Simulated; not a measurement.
# C2H8AlFOSi: molecular dynamics

Purpose: to follow the molecule's vibrations and see whether its bonds hold. The start is relaxed first. Runs: 181 steps of 0.25 fs at constant energy (fourth-order Milne integrator), with velocities drawn for 500 K; 250 steps of 0.25 fs at constant energy, with velocities drawn for 500 K. SMILES of the start: FC([SiH3])O[CH2][AlH2].

Program: an electronic-structure code. Level of theory: RKS B3LYP-D4/STO-3G. These are calculated values, not measurements.

## 1. The structure to begin with

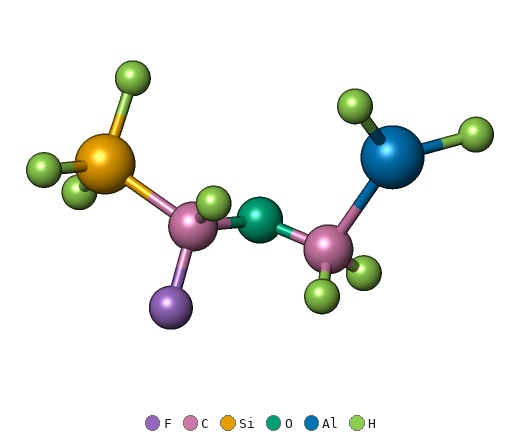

Start, viewed from a free direction; fluorine purple, carbon pink, silicon amber, oxygen teal, aluminium blue, hydrogen green.

Coordinates:

```xyz
14

F    -0.9452   -1.9786   -0.4044
C    -0.7882   -0.6216   -0.0383
Si   -2.4176    0.3207   -0.2526
O     0.2675   -0.0143   -0.8688
C     1.4885   -0.4743   -0.5209
Al    2.3340    0.8340    0.7756
H    -0.4807   -0.5712    1.0443
H    -3.3817   -0.2755    0.6006
H    -2.1791    1.7352    0.2083
H    -2.8053    0.2721   -1.6228
H     2.1115   -0.4689   -1.3916
H     1.5266   -1.4931   -0.0699
H     1.6201    1.0941    2.1912
H     3.6366    1.6123    0.3781
```

## 2. Preparing the start

Contents of input.yaml:

```yaml
crystal:
  periodic: [false, false, false]
  atoms:
    - { symbol: F, position_ang: [-0.9452, -1.9786, -0.4044] }
    - { symbol: C, position_ang: [-0.7882, -0.6216, -0.0383] }
    - { symbol: Si, position_ang: [-2.4176, 0.3207, -0.2526] }
    - { symbol: O, position_ang: [0.2675, -0.0143, -0.8688] }
    - { symbol: C, position_ang: [1.4885, -0.4743, -0.5209] }
    - { symbol: Al, position_ang: [2.334, 0.834, 0.7756] }
    - { symbol: H, position_ang: [-0.4807, -0.5712, 1.0443] }
    - { symbol: H, position_ang: [-3.3817, -0.2755, 0.6006] }
    - { symbol: H, position_ang: [-2.1791, 1.7352, 0.2083] }
    - { symbol: H, position_ang: [-2.8053, 0.2721, -1.6228] }
    - { symbol: H, position_ang: [2.1115, -0.4689, -1.3916] }
    - { symbol: H, position_ang: [1.5266, -1.4931, -0.0699] }
    - { symbol: H, position_ang: [1.6201, 1.0941, 2.1912] }
    - { symbol: H, position_ang: [3.6366, 1.6123, 0.3781] }
basis:
  gaussian: { orbitals: STO-3G }
hamiltonian:
  xc: b3lyp
  dispersion: d4
relax:
  f_tol: 0.02
  max_steps: 40
```

Started as:

```sh
> dft run input.yaml --threads 1 --pin off --max-ram 2048MiB --backend cpu --events-out ev --progress --plain --runs-dir out
```

The program printed, shortened:

```text
Warning: RAYON_NUM_THREADS=1 ignored (pool sized by the plan → 1); use --threads N
[...]
Functional definition: B3LYP
[...]
658 factors; integrals over basis functions are off by at most 1.2e-5 eV
[...]
mean field -21177.17182277 eV, -778.2467100842 hartree, gradient 1.6e-5 eV, S^2 0.000000; 0 other end points of the search recorded, 0 dependent functions left out
[...]
reference -21177.17204530 eV, -778.2467182622 hartree; 32, 32 occupied and 14, 14 virtual orbitals, 658 factors
relax step   1: F+E_penalty+E_count = -21177.65367987 eV  Δ(F+E_penalty+E_count) = +0.000e0 eV  max|allowed force component| = 6.299e0 eV/Å  Δτ_max = 0.0000 Å  (22 SCF iters, accepted)
[...]
relax step   4: F+E_penalty+E_count = -21178.51026238 eV  Δ(F+E_penalty+E_count) = -1.637e-2 eV  max|allowed force component| = 1.009e-1 eV/Å  Δτ_max = 0.0712 Å  (25 SCF iters, accepted)
[...]
relax step   7: F+E_penalty+E_count = -21178.52932891 eV  Δ(F+E_penalty+E_count) = -4.720e-3 eV  max|allowed force component| = 1.509e-1 eV/Å  Δτ_max = 0.0793 Å  (25 SCF iters, accepted)
[...]
relax step  10: F+E_penalty+E_count = -21178.55201819 eV  Δ(F+E_penalty+E_count) = -1.341e-2 eV  max|allowed force component| = 1.737e-1 eV/Å  Δτ_max = 0.1999 Å  (26 SCF iters, accepted)
[...]
relax step  11: F+E_penalty+E_count = -21178.55965742 eV  Δ(F+E_penalty+E_count) = -7.639e-3 eV  max|allowed force component| = 2.036e-1 eV/Å  Δτ_max = 0.1773 Å  (25 SCF iters, accepted)
[...]
relax step  12: F+E_penalty+E_count = -21178.56307315 eV  Δ(F+E_penalty+E_count) = -3.416e-3 eV  max|allowed force component| = 1.350e-1 eV/Å  Δτ_max = 0.1397 Å  (25 SCF iters, accepted)
[...]
658 factors; integrals over basis functions are off by at most 1.7e-5 eV
[...]
mean field -21178.07930683 eV, -778.2800595082 hartree, gradient 1.1e-5 eV, S^2 0.000000; 0 other end points of the search recorded, 0 dependent functions left out
[...]
```

## 3. More of the same log: start relaxed

Output, continued, shortened:

```text
reference -21178.07953111 eV, -778.2800677503 hartree; 32, 32 occupied and 14, 14 virtual orbitals, 658 factors
relax step  13: F+E_penalty+E_count = -21178.56459438 eV  Δ(F+E_penalty+E_count) = -1.521e-3 eV  max|allowed force component| = 1.542e-1 eV/Å  Δτ_max = 0.0420 Å  (26 SCF iters, accepted)
[...]
relax step  15: F+E_penalty+E_count = -21178.56658187 eV  Δ(F+E_penalty+E_count) = -1.491e-3 eV  max|allowed force component| = 8.215e-2 eV/Å  Δτ_max = 0.0232 Å  (20 SCF iters, accepted)
[...]
relax step  17: F+E_penalty+E_count = -21178.56737498 eV  Δ(F+E_penalty+E_count) = -6.880e-4 eV  max|allowed force component| = 3.201e-2 eV/Å  Δτ_max = 0.0303 Å  (26 SCF iters, accepted)
[...]
relax step  19: F+E_penalty+E_count = -21178.56808831 eV  Δ(F+E_penalty+E_count) = -2.873e-4 eV  max|allowed force component| = 2.793e-2 eV/Å  Δτ_max = 0.0586 Å  (26 SCF iters, accepted)
[...]
Atom 4 at     1.544151    -0.216971    -0.698542 Å, force     0.000901     0.011416    -0.013907 eV/Å
Atom 5 at     2.313064     0.609882     0.879140 Å, force    -0.005969    -0.013161     0.010411 eV/Å
Atom 6 at    -0.329242    -0.127299     1.085962 Å, force    -0.001182    -0.001008    -0.004844 eV/Å
Atom 7 at    -3.381217    -0.376866     0.778080 Å, force     0.001651     0.000333    -0.000395 eV/Å
Atom 8 at    -2.488662     1.634059    -0.061277 Å, force    -0.000406     0.000606    -0.000184 eV/Å
Atom 9 at    -2.956107    -0.158087    -1.532145 Å, force    -0.000155    -0.000174     0.000108 eV/Å
Atom 10 at     2.087414     0.122461    -1.605139 Å, force     0.000972    -0.004179     0.006883 eV/Å
Atom 11 at     1.670595    -1.322263    -0.682991 Å, force     0.002205    -0.005025     0.001746 eV/Å
Atom 12 at     1.554920     1.646284     1.655219 Å, force     0.003505     0.003826    -0.002266 eV/Å
Atom 13 at     3.702838     0.206111     1.276404 Å, force     0.001919     0.005264    -0.003031 eV/Å
Dipole moment:     0.109157     0.110070     0.195669 e Å
```

It took 81 s on 1 thread of Arm Neoverse V2, shared host; peak memory 0.18 GiB.

The steps of the relaxation:

| step | energy from step 1 (eV) | largest force component (eV/Å) |
| --- | --- | --- |
| 1 | 0.0000 | 6.2992 |
| 2 | -0.7387 | 2.1804 |
| 3 | -0.8402 | 0.6189 |
| 4 | -0.8566 | 0.1009 |
| 5 | -0.8637 | 0.1130 |
| 6 | -0.8709 | 0.1711 |
| 7 | -0.8756 | 0.1509 |
| 8 | -0.8834 | 0.3056 |
| 9 | -0.8849 | 0.4289 |
| 10 | -0.8983 | 0.1737 |
| 11 | -0.9060 | 0.2036 |
| 12 | -0.9094 | 0.1350 |
| 13 | -0.9109 | 0.1542 |
| 14 | -0.9114 | 0.1232 |
| 15 | -0.9129 | 0.0821 |
| 16 | -0.9130 | 0.0583 |
| 17 | -0.9137 | 0.0320 |
| 18 | -0.9141 | 0.0242 |
| 19 | -0.9144 | 0.0279 |
| 20 | -0.9146 | 0.0143 |
| 21 | -0.9146 | 0.0268 |
| 22 | -0.9146 | 0.0139 |

Step 1 is the start.

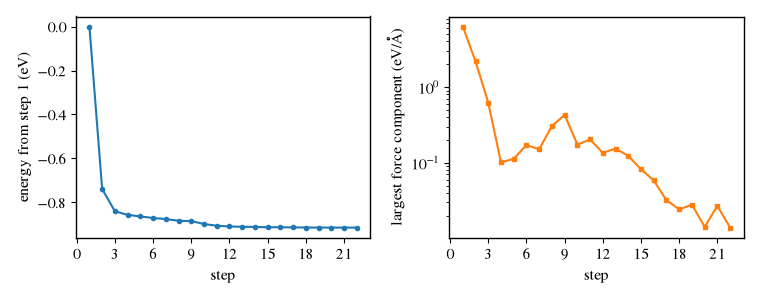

How energy and force went from step to step.

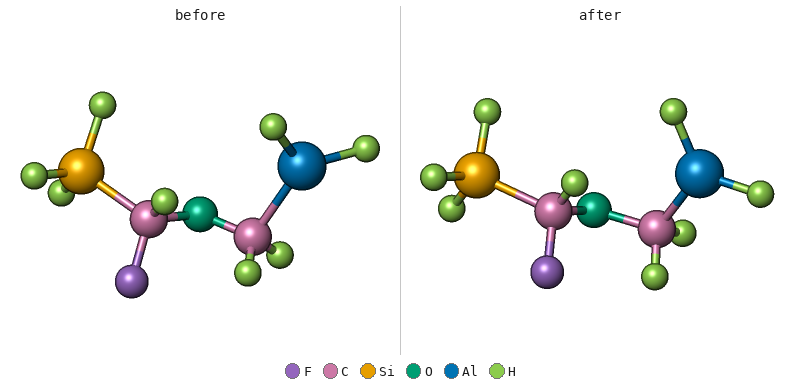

Before and after, at one scale.

After: Bond lengths: F1–C2 1.419 Å, C2–Si3 1.925 Å, C2–O4 1.469 Å, O4–C5 1.494 Å, C5–Al6 1.940 Å, C2–H7 1.134 Å, Si3–H8 1.444 Å, Si3–H9 1.444 Å, Si3–H10 1.443 Å, C5–H11 1.110 Å, C5–H12 1.113 Å, Al6–H13 1.500 Å, Al6–H14 1.501 Å. Angles (14 of 22 angles, heavy atoms first): F1–C2–Si3 113.4°, F1–C2–O4 110.6°, Si3–C2–O4 106.3°, C2–O4–C5 108.2°, O4–C5–Al6 116.5°, F1–C2–H7 106.7°, Si3–C2–H7 110.1°, O4–C2–H7 109.8°, C2–Si3–H8 109.1°, C2–Si3–H9 108.8°, C2–Si3–H10 110.1°, O4–C5–H11 103.9°, O4–C5–H12 109.1°, Al6–C5–H11 109.9°.

## 4. Run 1

181 steps of 0.25 fs at constant energy (fourth-order milne integrator), with velocities drawn for 500 K, from the relaxed start.

Contents of input.yaml:

```yaml
crystal:
  periodic: [false, false, false]
  atoms:
    - { symbol: F, position_ang: [-0.63276, -1.883935, 0.062043] }
    - { symbol: C, position_ang: [-0.714844, -0.467548, 0.074765] }
    - { symbol: Si, position_ang: [-2.498681, 0.197891, -0.210483] }
    - { symbol: O, position_ang: [0.115533, 0.10718, -0.992236] }
    - { symbol: C, position_ang: [1.544151, -0.216971, -0.698542] }
    - { symbol: Al, position_ang: [2.313064, 0.609882, 0.87914] }
    - { symbol: H, position_ang: [-0.329242, -0.127299, 1.085962] }
    - { symbol: H, position_ang: [-3.381217, -0.376866, 0.77808] }
    - { symbol: H, position_ang: [-2.488662, 1.634059, -0.061277] }
    - { symbol: H, position_ang: [-2.956107, -0.158087, -1.532145] }
    - { symbol: H, position_ang: [2.087414, 0.122461, -1.605139] }
    - { symbol: H, position_ang: [1.670595, -1.322263, -0.682991] }
    - { symbol: H, position_ang: [1.55492, 1.646284, 1.655219] }
    - { symbol: H, position_ang: [3.702838, 0.206111, 1.276404] }
basis:
  gaussian: { orbitals: STO-3G }
hamiltonian:
  xc: b3lyp
  dispersion: d4
md:
  timestep: 0.25
  n_steps: 181
  ensemble: nve_milne
  temperature: 500.0
  initial_velocities: maxwell_boltzmann
  seed: 597212
```

Started as:

```sh
> dft run input.yaml --threads 1 --pin off --max-ram 2048MiB --backend cpu --events-out ev --progress --plain --runs-dir out
```

The program printed, shortened:

```text
Warning: RAYON_NUM_THREADS=1 ignored (pool sized by the plan → 1); use --threads N
[...]
[... 1 set-up line as earlier in the session ...]
[...]
656 factors; integrals over basis functions are off by at most 1.1e-5 eV
[...]
mean field -21178.08111702 eV, -778.2801260316 hartree, gradient 2.4e-5 eV, S^2 0.000000; 0 other end points of the search recorded, 0 dependent functions left out
[...]
reference -21178.08134027 eV, -778.2801342358 hartree; 32, 32 occupied and 14, 14 virtual orbitals, 656 factors
md step     0: t =     0.00 fs  T =   500.0 K  F+E_penalty+E_count = -21178.56826346 eV  E_kin = 0.775560 eV  conserved = -21177.79270346 eV  (22 SCF iters)
[...]
md step    22: t =     5.50 fs  T =   218.0 K  F+E_penalty+E_count = -21178.13089331 eV  E_kin = 0.338190 eV  conserved = -21177.79270340 eV  (23 SCF iters)
[...]
md step    44: t =    11.00 fs  T =   278.3 K  F+E_penalty+E_count = -21178.22442961 eV  E_kin = 0.431727 eV  conserved = -21177.79270223 eV  (20 SCF iters)
[...]
md step    66: t =    16.50 fs  T =   313.0 K  F+E_penalty+E_count = -21178.27812929 eV  E_kin = 0.485428 eV  conserved = -21177.79270107 eV  (20 SCF iters)
[...]
md step    88: t =    22.00 fs  T =   233.0 K  F+E_penalty+E_count = -21178.15413816 eV  E_kin = 0.361437 eV  conserved = -21177.79270114 eV  (20 SCF iters)
md step    89: t =    22.25 fs  T =   227.5 K  F+E_penalty+E_count = -21178.14555410 eV  E_kin = 0.352853 eV  conserved = -21177.79270063 eV  (20 SCF iters)
```

## 5. The log goes on: dynamics from the start

The log, continued, shortened:

```text
md step    90: t =    22.50 fs  T =   223.0 K  F+E_penalty+E_count = -21178.13859586 eV  E_kin = 0.345895 eV  conserved = -21177.79270110 eV  (21 SCF iters)
[...]
md step   113: t =    28.25 fs  T =   250.0 K  F+E_penalty+E_count = -21178.18053962 eV  E_kin = 0.387838 eV  conserved = -21177.79270201 eV  (20 SCF iters)
[...]
md step   136: t =    34.00 fs  T =   249.9 K  F+E_penalty+E_count = -21178.18027949 eV  E_kin = 0.387577 eV  conserved = -21177.79270289 eV  (20 SCF iters)
[...]
md step   159: t =    39.75 fs  T =   270.0 K  F+E_penalty+E_count = -21178.21155748 eV  E_kin = 0.418854 eV  conserved = -21177.79270331 eV  (20 SCF iters)
[...]
md step   180: t =    45.00 fs  T =   277.3 K  F+E_penalty+E_count = -21178.22276117 eV  E_kin = 0.430059 eV  conserved = -21177.79270188 eV  (21 SCF iters)
[...]
Atom 4 at     1.534961    -0.268861    -0.657219 Å, force     0.039867    -0.549503    -0.236702 eV/Å
Atom 5 at     2.422950     0.550140     0.843569 Å, force     0.087345     1.151288    -0.317157 eV/Å
Atom 6 at    -0.425301     0.047590     1.092965 Å, force    -0.077137     0.021538     0.506651 eV/Å
Atom 7 at    -3.371398    -1.048310     0.146243 Å, force    -0.152764     0.076254     0.049743 eV/Å
Atom 8 at    -2.957827     1.318803     0.462097 Å, force    -0.012335    -0.642424    -0.446748 eV/Å
Atom 9 at    -2.655994     0.262370    -1.683977 Å, force    -0.398766     0.188483    -0.626806 eV/Å
Atom 10 at     2.003729    -0.192682    -1.676445 Å, force     0.069547     0.438131     0.751199 eV/Å
Atom 11 at     1.629437    -1.371469    -0.446702 Å, force    -0.858772     0.230762    -0.241874 eV/Å
Atom 12 at     1.814734     1.672099     1.650906 Å, force    -0.131684    -0.341878    -0.012906 eV/Å
Atom 13 at     3.858141     0.247678     1.043451 Å, force     0.419654    -0.335622     0.168702 eV/Å
Dipole moment:    -0.027862     0.004816     0.215868 e Å
```

Wall time 8.7 min (1 thread of Arm Neoverse V2, shared host); peak memory 0.12 GiB.

## 6. The trajectory

The trajectory, every 10 steps (energies from step 0):

| time (fs) | T (K) | potential energy change (meV/atom) | total energy change (meV/atom) |
| --- | --- | --- | --- |
| 0.0 | 500 | 0.0 | 0.00 |
| 2.5 | 373 | 14.1 | 0.00 |
| 5.0 | 234 | 29.5 | 0.00 |
| 7.5 | 176 | 35.9 | 0.00 |
| 10.0 | 226 | 30.3 | 0.00 |
| 12.5 | 336 | 18.2 | 0.00 |
| 15.0 | 327 | 19.2 | 0.00 |
| 17.5 | 313 | 20.7 | 0.00 |
| 20.0 | 292 | 23.1 | 0.00 |
| 22.5 | 223 | 30.7 | 0.00 |
| 25.0 | 233 | 29.5 | 0.00 |
| 27.5 | 250 | 27.7 | 0.00 |
| 30.0 | 267 | 25.8 | 0.00 |
| 32.5 | 281 | 24.2 | 0.00 |
| 35.0 | 234 | 29.5 | 0.00 |
| 37.5 | 249 | 27.8 | 0.00 |
| 40.0 | 272 | 25.3 | 0.00 |
| 42.5 | 290 | 23.3 | 0.00 |
| 45.0 | 277 | 24.7 | 0.00 |
| 45.2 | 274 | 25.0 | 0.00 |

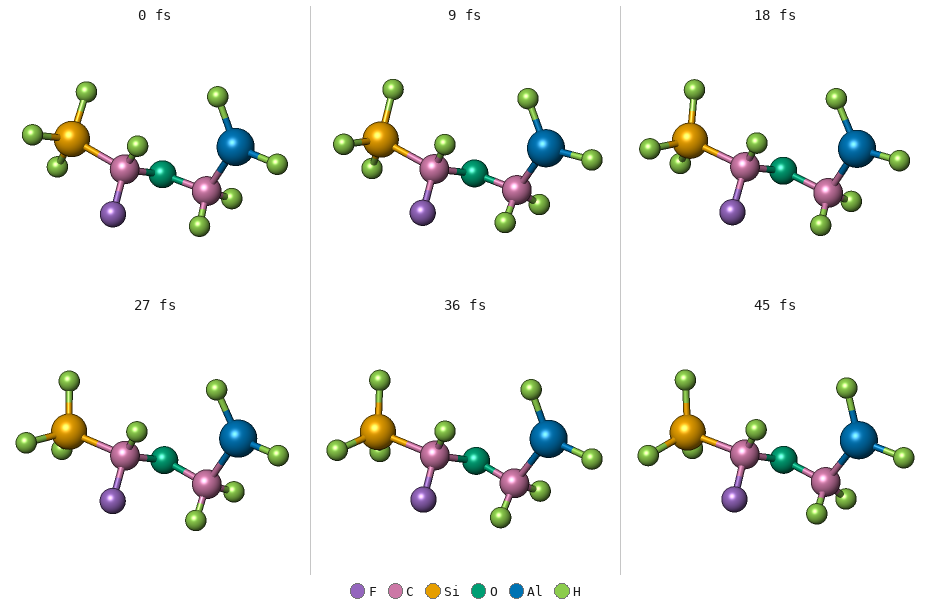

Six frames of the run, seen from a chosen angle. Sticks join atoms within a bonding distance in each frame.

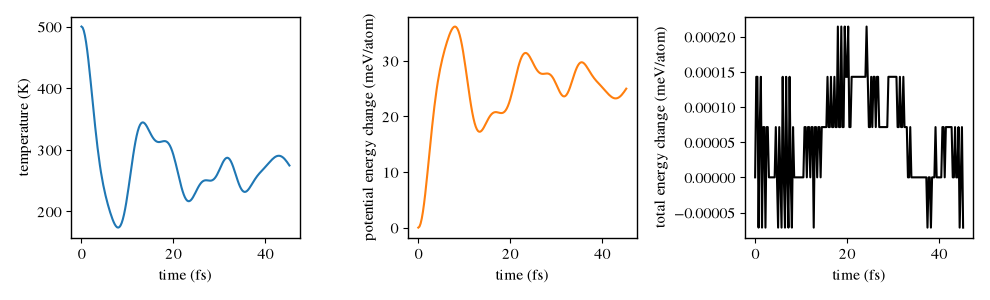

Traces against time; each panel has its own scale.

## 7. Snapshots as a file

Extended XYZ, with forces in eV/Å:

```xyz
14
time_fs=6.5 T=193 dE=0.4767
F    -0.644   -1.856    0.078    0.096   -0.952   -0.212
C    -0.729   -0.463    0.059    0.585    1.124    0.731
Si   -2.523    0.186   -0.221    0.796   -0.477    0.067
O     0.173    0.113   -0.954   -4.020    1.810   -1.168
C     1.526   -0.173   -0.710    2.391   -2.627    0.409
Al    2.328    0.585    0.871    0.215    0.927   -0.122
H    -0.404   -0.119    1.102    0.141   -0.004   -0.270
H    -3.300   -0.572    0.740   -0.198    0.262   -0.170
H    -2.526    1.608    0.079   -0.237   -0.220   -0.228
H    -2.843   -0.193   -1.577   -0.380    0.334    0.022
H     2.073   -0.048   -1.673   -0.054    0.780    0.218
H     1.527   -1.282   -0.662    0.754   -0.530    0.555
H     1.532    1.682    1.529    0.062   -0.194    0.187
H     3.753    0.336    1.290   -0.150   -0.233   -0.018
14
time_fs=13.0 T=343 dE=0.2432
F    -0.653   -1.845    0.089    0.147   -0.174   -0.232
C    -0.728   -0.428    0.062   -0.033    0.023    0.356
Si   -2.536    0.167   -0.230    0.563   -0.750   -0.392
O     0.148    0.157   -0.942   -0.404    0.280   -0.747
C     1.570   -0.210   -0.705   -0.208   -1.249    0.591
Al    2.346    0.573    0.861    0.318    1.230   -0.055
H    -0.409   -0.092    1.084    0.233    0.162    0.414
H    -3.300   -0.683    0.651   -0.287    0.159   -0.029
H    -2.646    1.547    0.143   -0.166    0.270   -0.044
H    -2.860   -0.107   -1.622   -0.164    0.264    0.310
H     2.059    0.021   -1.679    0.139   -0.292    0.374
H     1.621   -1.323   -0.502    0.019    0.425   -0.870
H     1.522    1.660    1.480   -0.025   -0.062    0.343
H     3.769    0.367    1.302   -0.132   -0.286   -0.019
14
time_fs=19.5 T=303 dE=0.3061
F    -0.659   -1.837    0.096    0.209    0.958   -0.113
C    -0.725   -0.389    0.084   -0.082   -0.787    0.597
Si   -2.543    0.141   -0.241   -0.639    0.715    0.505
O     0.110    0.207   -0.948    2.522   -1.398    0.073
C     1.610   -0.279   -0.682   -2.015    1.266    0.031
Al    2.366    0.579    0.851   -0.121    0.601    0.419
H    -0.362   -0.042    1.115   -0.265   -0.207   -0.350
H    -3.396   -0.727    0.543    0.087    0.006   -0.037
H    -2.821    1.517    0.175    0.314   -0.433   -0.030
H    -2.946    0.051   -1.616    0.193   -0.190   -0.267
H     2.115    0.034   -1.601    0.262    0.002   -0.446
H     1.736   -1.370   -0.596   -0.650   -0.354   -0.354
H     1.514    1.607    1.550    0.161   -0.086    0.032
H     3.761    0.286    1.315    0.025   -0.092   -0.061
14
time_fs=25.8 T=244 dE=0.3978
F    -0.661   -1.812    0.100    0.291    0.654    0.019
C    -0.726   -0.376    0.114   -0.189   -0.602   -1.083
Si   -2.557    0.121   -0.249   -0.747    0.285   -0.408
O     0.126    0.226   -0.953    1.831   -1.470    0.746
C     1.594   -0.317   -0.668   -1.150    1.174   -1.401
Al    2.385    0.593    0.846    0.161   -1.024    0.480
H    -0.371   -0.030    1.119   -0.013    0.063    0.319
H    -3.468   -0.771    0.428    0.205   -0.211    0.055
H    -2.896    1.426    0.220    0.230    0.475    0.350
H    -2.953    0.155   -1.653    0.514   -0.305    0.248
H     2.195    0.013   -1.564   -0.604    0.173    0.254
H     1.627   -1.426   -0.805   -0.293    0.262    0.716
H     1.551    1.538    1.646    0.002    0.267   -0.056
H     3.770    0.180    1.305   -0.237    0.258   -0.238
14
time_fs=32.2 T=284 dE=0.3343
F    -0.656   -1.775    0.104    0.401   -0.741    0.023
C    -0.731   -0.376    0.119   -0.049    0.762   -0.802
Si   -2.579    0.107   -0.258    0.296    0.840    0.664
O     0.182    0.213   -0.940   -1.737    0.074    0.647
C     1.538   -0.318   -0.684    0.291    0.456    0.479
Al    2.402    0.594    0.847   -0.833   -1.223    0.059
H    -0.410   -0.024    1.152    0.041    0.018   -0.213
H    -3.464   -0.879    0.325    0.150    0.000    0.009
H    -2.875    1.410    0.355    0.091   -0.509   -0.321
H    -2.806    0.156   -1.670   -0.035    0.039   -0.331
H     2.131    0.054   -1.544   -0.086   -0.327   -0.434
H     1.426   -1.430   -0.797    0.887    0.379    0.498
H     1.609    1.546    1.707    0.183    0.079   -0.278
H     3.765    0.137    1.229    0.402    0.155    0.002
14
time_fs=38.8 T=262 dE=0.3692
F    -0.643   -1.752    0.110    0.320   -1.033    0.022
C    -0.739   -0.357    0.098   -0.169    0.511    0.266
Si   -2.598    0.101   -0.263    1.446   -0.577   -1.077
O     0.195    0.200   -0.914   -3.804    0.898   -0.428
C     1.499   -0.294   -0.687    2.668    0.305    1.275
Al    2.411    0.576    0.848    0.444   -0.779   -0.449
H    -0.430    0.000    1.137    0.056    0.037   -0.215
H    -3.405   -0.994    0.228   -0.063    0.180    0.032
H    -2.845    1.319    0.422   -0.476    0.615    0.119
H    -2.650    0.167   -1.729   -0.420    0.228    0.632
H     2.017   -0.019   -1.627    0.393   -0.266   -0.026
H     1.501   -1.395   -0.612    0.152   -0.398   -0.083
H     1.719    1.606    1.686   -0.054    0.080    0.008
H     3.853    0.168    1.144   -0.492    0.199   -0.076
14
time_fs=45.2 T=274 dE=0.3498
F    -0.624   -1.749    0.115    0.003   -0.149    0.157
C    -0.754   -0.325    0.084   -0.340   -1.127    1.101
Si   -2.598    0.093   -0.276    0.600    0.754    0.713
O     0.129    0.207   -0.898    0.752    0.285   -1.566
C     1.535   -0.269   -0.657    0.040   -0.549   -0.237
Al    2.423    0.550    0.844    0.087    1.151   -0.317
H    -0.425    0.048    1.093   -0.077    0.021    0.507
H    -3.371   -1.048    0.146   -0.153    0.076    0.050
H    -2.958    1.319    0.462   -0.012   -0.642   -0.447
H    -2.656    0.262   -1.684   -0.399    0.189   -0.627
H     2.004   -0.193   -1.676    0.070    0.438    0.751
H     1.629   -1.371   -0.447   -0.859    0.231   -0.242
H     1.815    1.672    1.651   -0.132   -0.342   -0.013
H     3.858    0.248    1.044    0.420   -0.336    0.169
```

Reading of run 1. The temperature starts at 500 K and averages 259 K in the second half, where it ranges from 217 to 290 K; a mean near half the start is what vibrations about a minimum give, since they share energy equally between motion and strain. The total energy strays from its start by at most 0.00 meV/atom, under 0.1 % of the mean kinetic energy, so a step of 0.25 fs is short enough over this time. No bond forms or breaks.

(Part 1 of 2 ends here.)
